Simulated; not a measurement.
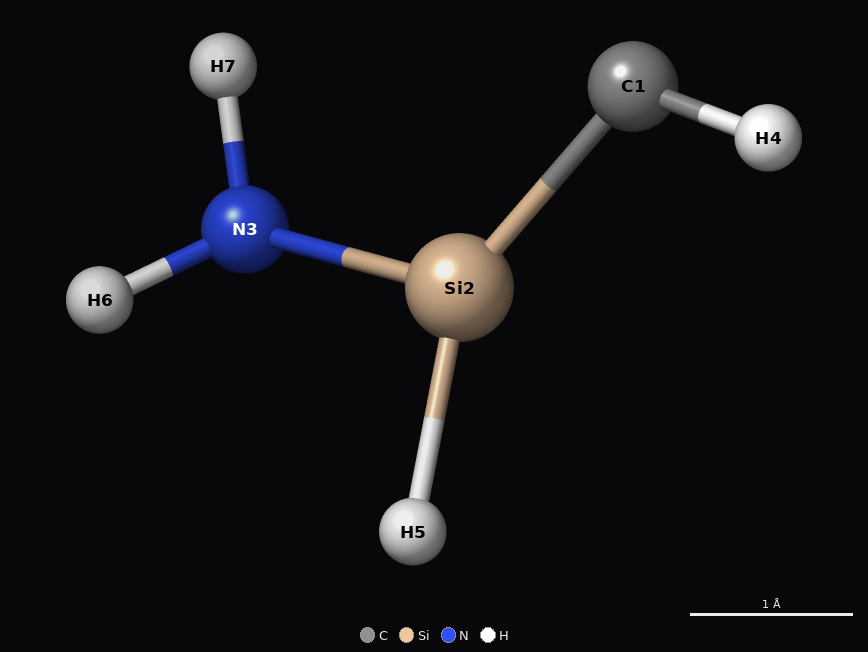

Atoms carry their numbers in the input. Charge −1, singlet. The geometry was computed by an optimisation with PBE-D4/def2-SVPD. No frequency run is at hand to confirm it as a minimum.

Q: How are the neighbours of atom 2 arranged?

A: Si2 has 3 neighbours (C1 at 1.71, N3 at 1.80, H5 at 1.55 Å); the arrangement is trigonal planar.

Q: How are the neighbours of atom 1 arranged?

A: C1 has 2 neighbours (Si2 at 1.71, H4 at 1.12 Å); the arrangement is bent.

Q: What is the geometry at N3?

A: N3 has 3 neighbours (Si2 at 1.80, H6 at 1.02, H7 at 1.03 Å); the arrangement is trigonal pyramidal.

Time and hardware: the calculation behind this (7 atoms in its input) took 12 s of wall time on 2 threads of Arm Neoverse V2. The host was shared with other jobs. The program was a development build.
